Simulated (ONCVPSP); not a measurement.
# Run report: W, pseudopotential generation

System: tungsten (W, Z = 74), core [Kr] 4d10 4f14, reference valence 5s2 5p6 5d4 (an ion of charge +2), valence charge 14.
Method: ONCV potential, LDA (Perdew-Wang 92), scalar-relativistic, made with ONCVPSP 4.0.1.

**Outcome**

- outcome: refused by the program
- hardware: 1 CPU thread, shared host

**What went wrong**

The generator stopped with the message “test_data: rc < rc(lloc) for l = 0. Not allowed.”. In words: the input breaks a rule of the program: no channel may have a smaller radius than the local channel.

**Input file**
```
# ATOM AND REFERENCE CONFIGURATION
# atsym  z   nc   nv     iexc    psfile
  W 74.00   10    3  -001012      upf
#
#   n    l    f
    1    0    2.00
    2    0    2.00
    2    1    6.00
    3    0    2.00
    3    1    6.00
    3    2   10.00
    4    0    2.00
    4    1    6.00
    4    2   10.00
    4    3   14.00
    5    0    2.00
    5    1    6.00
    5    2    4.00
#
# PSEUDOPOTENTIAL AND OPTIMIZATION
# lmax
    2
#
#   l,   rc,      ep,       ncon, nbas, qcut
    0    1.15    0.00    4    8    5.20
    1    1.25    0.00    3    6    7.30
    2    1.55    0.00    4    7    7.10
#
# LOCAL POTENTIAL
# lloc, lpopt,  rc(5),   dvloc0
    2    5    1.55    0.00
#
# VANDERBILT-KLEINMAN-BYLANDER PROJECTORs
# l, nproj, debl
    0    1    0.50
    1    3    1.10
    2    0    3.00
#
# MODEL CORE CHARGE
# icmod, fcfact, rcfact
    1    0.65    0.00
#
# LOG DERIVATIVE ANALYSIS
# epsh1, epsh2, depsh
   -5.00    5.00    0.04
#
# OUTPUT GRID
# rlmax, drl
    6.00    0.01
#
# TEST CONFIGURATIONS
# ncnf
    4
# nvcnf
#   n    l    f
    4
    5    0    2.00
    5    1    6.00
    5    2    4.00
    6    0    2.00
#
    4
    5    0    2.00
    5    1    6.00
    5    2    4.00
    6    0    1.00
#
    3
    5    0    2.00
    5    1    6.00
    5    2    3.00
#
    4
    5    0    2.00
    5    1    6.00
    5    2    3.00
    6    0    2.00
#
```

Command:
```bash
oncvpsp.x < W.dat > W.out
```

**The program's output (extracts)**
```
ONCVPSP  (Optimized Norm-Conservinng Vanderbilt PSeudopotential)
scalar-relativistic version 4.0.1

ONCVPSP  (Optimized Norm-Conservinng Vanderbilt PSeudopotential)
scalar-relativistic version 4.0.1 03/01/2019

While it is not required under the terms of the GNU GPL, it is
suggested that you cite D. R. Hamann, Phys. Rev. B 88, 085117 (2013)
in any publication utilizing these pseudopotentials.

test_data: rc < rc(lloc) for l = 0.  Not allowed.
test_data: rc < rc(lloc) for l = 1.  Not allowed.
ERROR: test_data found   2 ERROR; stopping
```

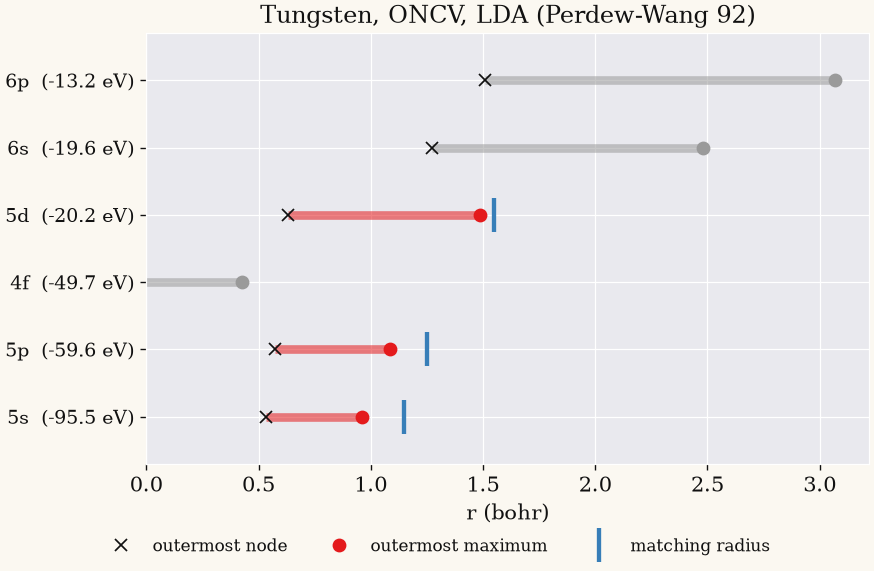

**Figure 1.** Outer shells of the all-electron reference atom: each bar runs from the outermost node (or the nucleus) to the outermost maximum of u(r); the tick is the radius chosen for the pseudo-wave. Shells without a tick have no pseudo-wave of their own. Levels, nodes and maxima are from ld1.x, scalar-relativistic.

- Radii against the shells: 5s: 1.15 bohr, outside the maximum; 5p: 1.25 bohr, outside the maximum; 5d: 1.55 bohr, outside the maximum.

Timing: the ONCVPSP run behind this lasted 0.02 s of wall time on one thread (processor not recorded).
